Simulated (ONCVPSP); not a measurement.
**Pseudopotential generation for Cf (part 2 of 2)**

Continued. System: californium (Cf, Z = 98), core [Xe] 4f14 5d10, reference valence 5f10 6s2 6p6 7s1.75 7p0.25, valence charge 20. Method: ONCV potential, PBE, fully relativistic, made with ONCVPSP 4.0.1.

## The program's output (extracts), continued
```
   n   l kap    f        eae           eps        diff
   1   0  -1  2.0000-4977.83089978
   2   0  -1  2.0000 -952.58478813
   2   1  -2  4.0000 -726.07054220
   2   1   1  2.0000 -919.86261985
   3   0  -1  2.0000 -245.17541330
   3   1  -2  4.0000 -184.99704088
   3   1   1  2.0000 -230.39691947
   3   2  -3  6.0000 -153.54988162
   3   2   2  4.0000 -162.39089718
   4   0  -1  2.0000  -64.68243379
   4   1  -2  4.0000  -45.70978328
   4   1   1  2.0000  -57.91963772
   4   2  -3  6.0000  -33.01144132
   4   2   2  4.0000  -35.19883490
   4   3  -4  8.0000  -18.56504753
   4   3   3  6.0000  -19.16449160
   5   0  -1  2.0000  -14.71253972
   5   1  -2  4.0000   -8.86921248
   5   1   1  2.0000  -11.97023675
   5   2  -3  6.0000   -4.43922247
   5   2   2  4.0000   -4.89924411
   5   3  -4  5.7143   -0.11899414   -0.11900846   -1.43E-05
   5   3   3  4.2857   -0.17824631   -0.17823467    1.16E-05
   6   0  -1  2.0000   -2.05712348   -2.05718694   -6.35E-05
   6   1  -2  4.0000   -0.78030636   -0.78043065   -1.24E-04
   6   1   1  2.0000   -1.25467667   -1.25478074   -1.04E-04
   7   0  -1  2.0000   -0.14664211   -0.14663056    1.15E-05
   7   1  -2  0.0000   -0.02780269   -0.02780269    0.00E+00
   7   1   1  0.0000   -0.04807154   -0.04807154    0.00E+00

    Total energies and differences
      AE_ref= -3.31091422E+04  AE_tst= -3.31091705E+04  dif= -2.83E-02
      PS_ref= -1.28639653E+02  PS_tst= -1.28667936E+02  dif= -2.83E-02
      PSP excitation error= -1.01E-05

Test configuration 2

   n   l kap    f        eae           eps        diff
   1   0  -1  2.0000-4978.07393384
   2   0  -1  2.0000 -952.82657503
   2   1  -2  4.0000 -726.31227765
   2   1   1  2.0000 -920.10461707
   3   0  -1  2.0000 -245.41625072
   3   1  -2  4.0000 -185.23785394
   3   1   1  2.0000 -230.63781348
   3   2  -3  6.0000 -153.79071767
   3   2   2  4.0000 -162.63176893
   4   0  -1  2.0000  -64.92336720
   4   1  -2  4.0000  -45.95073790
   4   1   1  2.0000  -58.16057233
   4   2  -3  6.0000  -33.25238224
   4   2   2  4.0000  -35.43977493
   4   3  -4  8.0000  -18.80589652
   4   3   3  6.0000  -19.40533623
   5   0  -1  2.0000  -14.95357618
   5   1  -2  4.0000   -9.11053578
   5   1   1  2.0000  -12.21132763
   5   2  -3  6.0000   -4.68092265
   5   2   2  4.0000   -5.14083151
   5   3  -4  5.7143   -0.36126460   -0.36144116   -1.77E-04
   5   3   3  4.2857   -0.42072673   -0.42092026   -1.94E-04
   6   0  -1  2.0000   -2.30136677   -2.30103538    3.31E-04
   6   1  -2  4.0000   -1.02375895   -1.02341119    3.48E-04
   6   1   1  2.0000   -1.49909815   -1.49881759    2.81E-04
   7   0  -1  1.0000   -0.34419869   -0.34423078   -3.21E-05
   7   1  -2  0.0000   -0.17975633   -0.17975633    0.00E+00
   7   1   1  0.0000   -0.21801380   -0.21801380    0.00E+00

    Total energies and differences
      AE_ref= -3.31091422E+04  AE_tst= -3.31089273E+04  dif=  2.15E-01
      PS_ref= -1.28639653E+02  PS_tst= -1.28424804E+02  dif=  2.15E-01
      PSP excitation error=  1.78E-05

Test configuration 3

psatom_r: WARNING lschvkbb convergence error n,l,kap,iter=   3   1  -2


ea(ii),et,emin,emax -3.873592E-02 -4.260951E-02 -4.260951E-02 -4.260951E-02
run_config_r: WARNING for fully non-local PS atom,
 WARNING no output for configuration 4

Test configuration 4

psatom_r: WARNING lschvkbb convergence error n,l,kap,iter=   4   3  -4


ea(ii),et,emin,emax -1.357837E-01 -1.493621E-01 -1.493621E-01 -1.493621E-01

psatom_r: WARNING lschvkbb convergence error n,l,kap,iter=   3   1  -2


ea(ii),et,emin,emax -3.579072E-02 -3.936979E-02 -3.936979E-02 -3.936979E-02
run_config_r: WARNING for fully non-local PS atom,
 WARNING no output for configuration 5
```

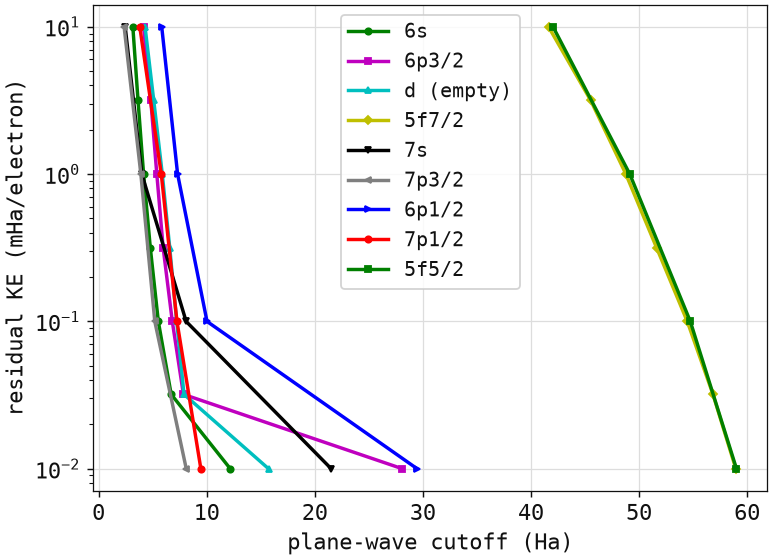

*Residual kinetic energy of the pseudo-waves (the first of each channel, and further valence shells) beyond the plane-wave cutoff, as the generator prints it.*

- Cutoffs for the occupied states: 49 Ha for 1 mHa and 55 Ha for 0.1 mHa per electron. The first is set by 5f5/2.
- Cutoffs for 1 mHa per electron: 5f5/2: 49 Ha; 5f7/2: 49 Ha; 6p1/2: 7.3 Ha; d (empty): 5.9 Ha; 7p1/2: 5.8 Ha; 6p3/2: 5.4 Ha; 6s: 4.2 Ha; 7s: 4.0 Ha; 7p3/2: 3.9 Ha.

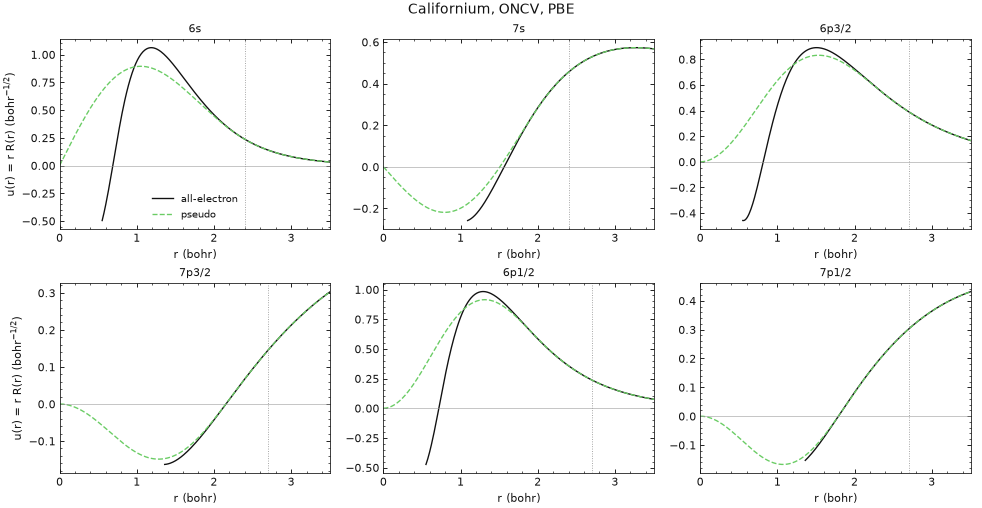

*Pseudo-waves (dashed) against the all-electron radial functions (solid). Dotted lines mark the matching radii. The innermost oscillations of some all-electron curves aren't drawn.*

Pseudo-waves: 6s has no node; 7s has a node at about 1.5 bohr; 6p3/2 has no node; 7p3/2 has a node at about 2.2 bohr; 6p1/2 has no node; 7p1/2 has a node at about 1.8 bohr. A node in 7s, 7p3/2 and 7p1/2 is expected, since a lower shell of the same l is also in the valence and the two must stay orthogonal.

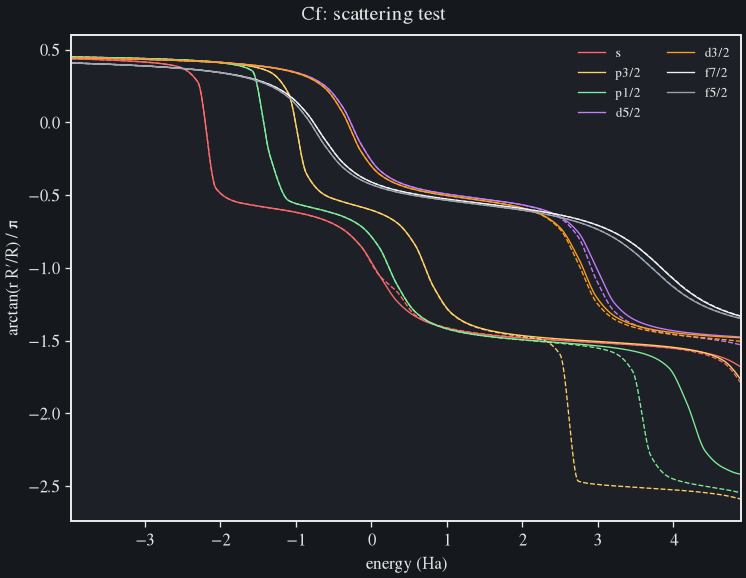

*Unwrapped phase arctan(r R′/R) in units of π against energy, all-electron (solid) and pseudo (dashed); the pseudo phase is matched to the all-electron one at the reference energy. Here R(r) is the radial function. A near-vertical step is a level narrower than the spacing of the points behind the curves.*

- Range over which the phases agree within 0.05 rad: s: up to about 0.2 Ha; p3/2: up to about 2.3 Ha; p1/2: up to about 3.0 Ha; d5/2: up to about 2.6 Ha; d3/2: up to about 2.5 Ha; f7/2: over the whole range drawn; f5/2: over the whole range drawn.
- Ghost states: Going away from the reference energies, the phases part by more than π/2 in: p3/2 at about 2.6 Ha (above its reference energy, pseudo phase lower, at the flagged ghost); p1/2 at about 3.6 Ha (above its reference energy, pseudo phase lower). Such a step is either a state that only one of the two atoms has or an ordinary level shifted in energy. The separate test gives: no bound ghost flagged; GHOST(+) flagged for s at 8.8 eV, p3/2 at 66.0 eV.
- First channel to depart above its reference energy: the s channel: its phase error passes 0.05 rad 0.4 Ha above its reference energy, against 2.3 Ha for p3/2.

Outcome of the run: generated, with a spurious state above the valence levels.

The ONCVPSP run behind this took 12 s of wall time on one thread (processor not recorded).
